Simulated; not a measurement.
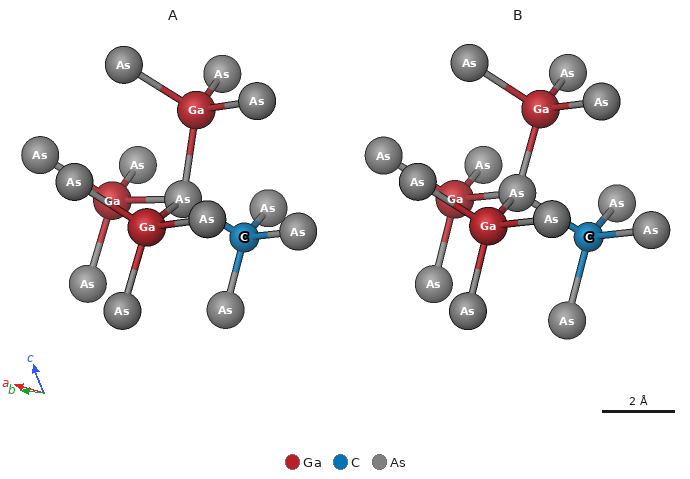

Two geometries of a defect cell of composition Ga63CAs64 (cell charge +1), drawn at one scale. One is the start of a relaxation, the other its converged end. Style: ball-and-stick. Shown: the atoms within 4.2 Å of the atom that moves most (axes of the cell of the calculation (origin shifted)), from a free direction.

All numbers below come from an electronic-structure code, DFT, PBEsol, PAW, plane waves. Set-up: plane-wave cutoff 420 eV; k-point mesh 1 × 1 × 1; mesh shifted by (0.25, 0.25, 0.25); no spin polarisation; atoms relaxed in a fixed cell; force threshold 0.03 eV/Å; at most 80 steps.

### Which one is relaxed?

Structure A is the relaxed one. The atoms of the start lie slightly off their symmetric places, so part of the fall in energy undoes that. An As atom moves most: 0.37 Å along [−1 −1 −1]. Largest moves by element: As 0.37 Å, Ga 0.12 Å, C 0.02 Å. The cell doesn't change. Near-neighbour distances that change, for instance: As–C 2.461 → 2.103 Å, As–C 2.436 → 2.102 Å, As–Ga 2.411 → 2.538 Å, As–Ga 2.442 → 2.539 Å. Bond angles that change, for instance: Ga–As–Ga 111.3° → 103.2°, Ga–As–C 107.2° → 115.2°, Ga–As–Ga 110.0° → 103.2°. After 5 geometry steps the energy has fallen by 2.479 eV per cell of the calculation. Largest force component: 1.3 eV/Å at the start, 0.019 eV/Å at the end. The run took 29 s on 1 × NVIDIA GB300 Max-Q with 8 threads of Arm Neoverse-V2, peak memory 3.2 GiB.

Limits of the set-up: the cell is charged, on a uniform background, and energies carry no finite-size correction.
